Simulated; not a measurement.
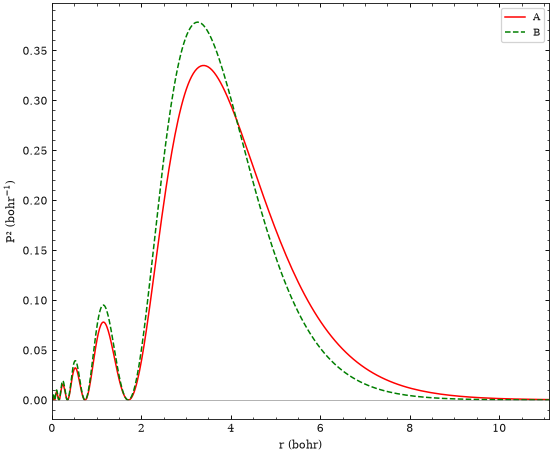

Two charge states of neptunium were computed: Np in [Rn] 5f4 6d1 7s2 (open shells shared over both j by 2j + 1); Np⁺ in [Rn] 5f4 6d1 7s1 (open shells shared over both j by 2j + 1). The calculation used the in-house radial solver at this level: Dirac Kohn-Sham, LDA (Slater exchange, Perdew-Wang correlation), spin-unpolarised, spherical densities, point nucleus.

The plot shows P² of the 7s orbital in both runs (large components where relativistic).

Question: Which curve belongs to which run?

Answer: A is Np in [Rn] 5f4 6d1 7s2 (open shells shared over both j by 2j + 1) (⟨r⟩ = 3.97 bohr, eigenvalue −4.48 eV); B is Np⁺ in [Rn] 5f4 6d1 7s1 (open shells shared over both j by 2j + 1) (⟨r⟩ = 3.67 bohr, eigenvalue −9.72 eV). Fewer electrons screen less, so the orbital shrinks.

Of two timed runs behind this, the shorter needed 0.32 s of wall time and the longer 5.6 s, on one thread (processor not recorded).
